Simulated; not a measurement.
# Hf2Ge: what a guessed cell relaxes into

Aim: relax a trial structure of Hf2Ge and see where it ends.

Program: an electronic-structure code. Level of theory: DFT PBE, scalar-relativistic, plane waves, PAW. These are calculated values, not measurements.

2 further runs of the same task are left out: 1 that didn't finish, 1 set aside as unsound or not needed.

## (1) The system as given

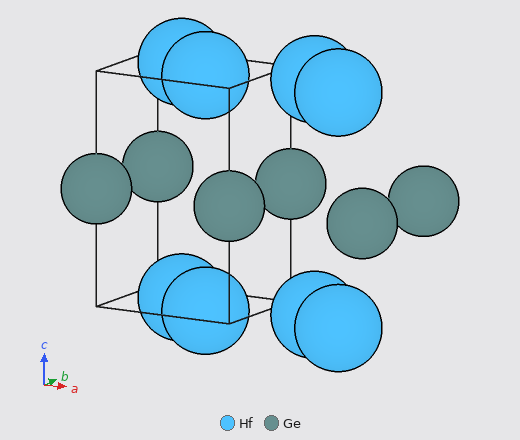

The starting structure, seen slightly off an axis (hafnium blue, germanium teal). 2×1×1 cells are drawn. Atoms on the faces are drawn again on the opposite ones.

As a file:

```xyz
3
Lattice="3.9204 0.0000 0.0000 -1.9602 3.3952 0.0000 0.0000 0.0000 4.6817" Properties=species:S:1:pos:R:3 pbc="T T T"
Hf    0.0000    2.2634    0.0000
Hf    1.9602    1.1317    0.0000
Ge    0.0000    0.0000    2.3409
```

A structure generator made this guess: random cell by space group and Wyckoff sites (P6/mmm, No. 191). The dimensions are guesses.

## (2) Probe: one point on a coarse mesh

Contents of input.yaml:

```yaml
crystal:
  lattice:
    - [3.92040983, 0.0, 0.0]
    - [-1.96020492, 3.39517451, 0.0]
    - [0.0, 0.0, 4.68170196]
  atoms:
    - { symbol: Hf, position: [0.33333333, 0.66666667, 0.0] }
    - { symbol: Hf, position: [0.66666667, 0.33333333, 0.0] }
    - { symbol: Ge, position: [0.0, 0.0, 0.5] }
basis:
  ecutwfc: 420
kpoints:
  mp_grid: { grid: [6, 6, 4] }
hamiltonian:
  xc: pbe
scf:
  occupations: { method: gaussian, width: 0.1 }
  lower_state_search: "off"
output:
  forces: true
  stress: true
  eigenvalues: true
```

Run with:

```
dft run input.yaml --threads 1 --pin off --max-ram 2560MiB --backend cpu --events-out ev --progress --plain --runs-dir out
```

Standard output, cut to the lines that bear on the results:

```text
[...]
SCF converged after 9 iterations
Free energy (F): -35730.117441 eV
[...]
E sigma→0 (E₀):  -35730.099319 eV
Entropy (-TS):   -0.036244 eV (-12.081 meV/atom)
Fermi energy:    17.038659 eV
[...]
--- Forces (eV/Å), atoms counted from 1 ---
  atom   1  Hf    -0.00000000     0.00000000    -0.00000000
  atom   2  Hf    -0.00000000    -0.00000000     0.00000000
  atom   3  Ge     0.00000000     0.00000000     0.00000000
[...]
--- Stress (GPa, compression-positive) ---
       47.250837       0.000000      -0.000000
       -0.000000      47.250837      -0.000000
       -0.000000      -0.000000     -21.058352
  P = ⅓ Tr σ = 24.4811 GPa (244.811 kbar)
--- Band table (eV; the first three rows and the last of 21) ---
[...]
```

It took 6.8 s on 1 thread of AMD EPYC (Zen 3), shared host; peak memory 0.38 GiB.

The probe gives pressure 24.5 GPa, largest force 0.00 eV/Å, gap on this mesh none (metal). A guess like this is first relaxed loosely on the coarse mesh.

(Part 1 of 3 ends here.)
